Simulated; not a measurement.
# GaH···H$_{2}$O: what the fields show

Input

```
crystal:
  periodic: [false, false, false]
  atoms:
    - { symbol: Ga, position_ang: [0.0, 0.0, 0.0] }
    - { symbol: O, position_ang: [1.2796, 0.0, 1.524] }
    - { symbol: H, position_ang: [0.3701, -0.2814, 1.8612] }
    - { symbol: H, position_ang: [1.7552, 0.0, 0.2282] }
    - { symbol: H, position_ang: [-1.3596, 0.0, -0.785] }
basis:
  gaussian: { orbitals: def2-SVP }
hamiltonian:
  xc: r2scan
  dispersion: d4
relax:
  f_tol: 0.15
  max_steps: 25
  restrain:
    - { distance: [1, 3], at: 1.01, k: 30.0 }
    - { distance: [0, 1], at: 2.99, k: 30.0 }
    - { distance: [0, 3], at: 2.77, k: 30.0 }
output:
  orbitals: {}
```

Run with:

```sh
dft run input.yaml --threads 1 --pin off --max-ram 2048MiB --backend cpu --events-out ev --progress --plain --runs-dir out
```

The fields are those of the run's last geometry, not of the input's.

Not at a stationary point (largest force 1.0 eV/Å).

Theory: RKS r2SCAN-D4/def2-SVP.

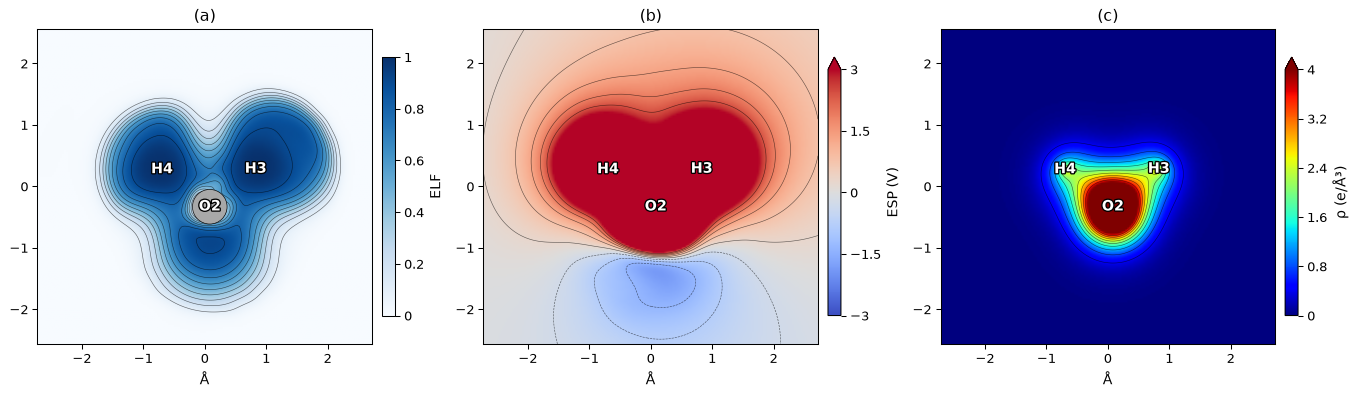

Figure 1. (a) electron localisation function; (b) molecular electrostatic potential; (c) total electron density on the plane of atoms H3, O2 and H4. Grey discs cover the atomic cores in the ELF map.

> Read the bonding off the picture.

The section cuts through O and H sites.
O–H (0.97 Å): the density is about 3.6 e/Å³ at the midpoint; the ELF climbs to about 1 towards the hydrogen, as it does in any bond to H: a covalent bond by its length.
The ELF also peaks beside O2, away from the bonds: lone-pair regions.
Outside the dense part of the complex the potential is most negative (−1.9 V) near O2.

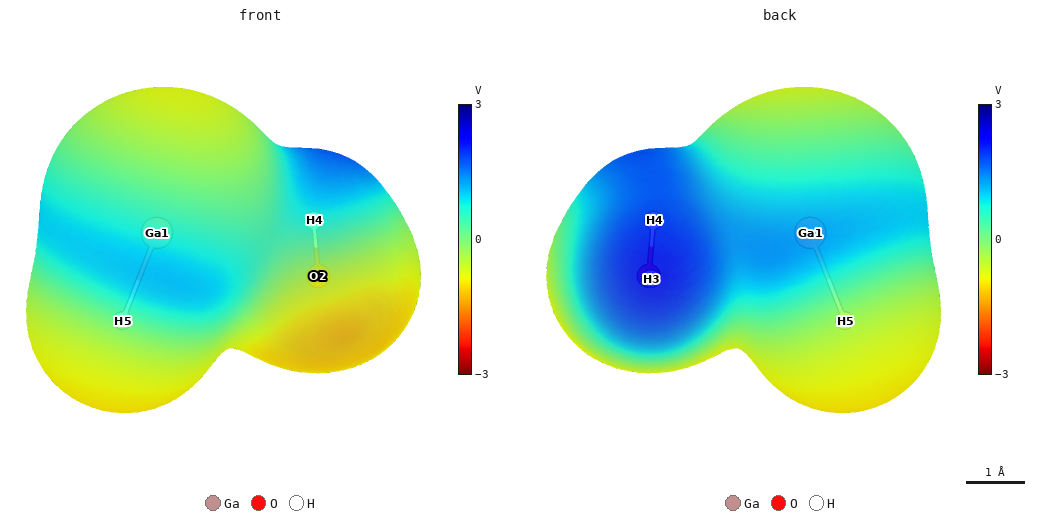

Figure 2. The electrostatic potential painted on the density surface at 0.001 e/bohr³, seen from the front and from behind; red is negative and blue positive.

> Where is the surface potential most negative and most positive?

The most negative region (about −1.3 V, or −30 kcal/mol for a unit charge) lies over O2, the most positive (about +2.2 V, or +51 kcal/mol for a unit charge) over H3. O2 is a likely acceptor of a hydrogen bond.

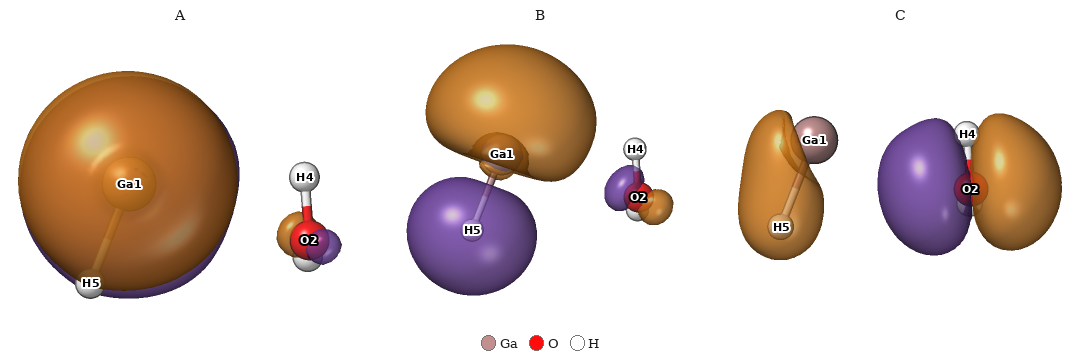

Figure 3. Three frontier orbitals at ±0.08 Å⁻³ᐟ² (orange and purple are the two phases), in no order.

> Order the three orbitals by energy and name them.

C is the HOMO−1 (−7.89 eV). Its weight (Hirshfeld) is mainly on O2 (about 80 %); largely a lone pair of O2. B is the HOMO (−4.99 eV). By Hirshfeld shares it lies mainly on Ga1 (about 70 %) and H5 (about 30 %). A is the LUMO (−2.13 eV). It lies mainly on Ga1 (about 90 %).

> What is the HOMO–LUMO gap?

2.86 eV between the orbital energies.

The r2SCAN-D4/def2-SVP relaxation behind this (5 atoms in its input) took 24 s on one thread of Arm Neoverse V2, with a peak memory of 0.12 GiB. The host was shared with other jobs. The program was a development build.
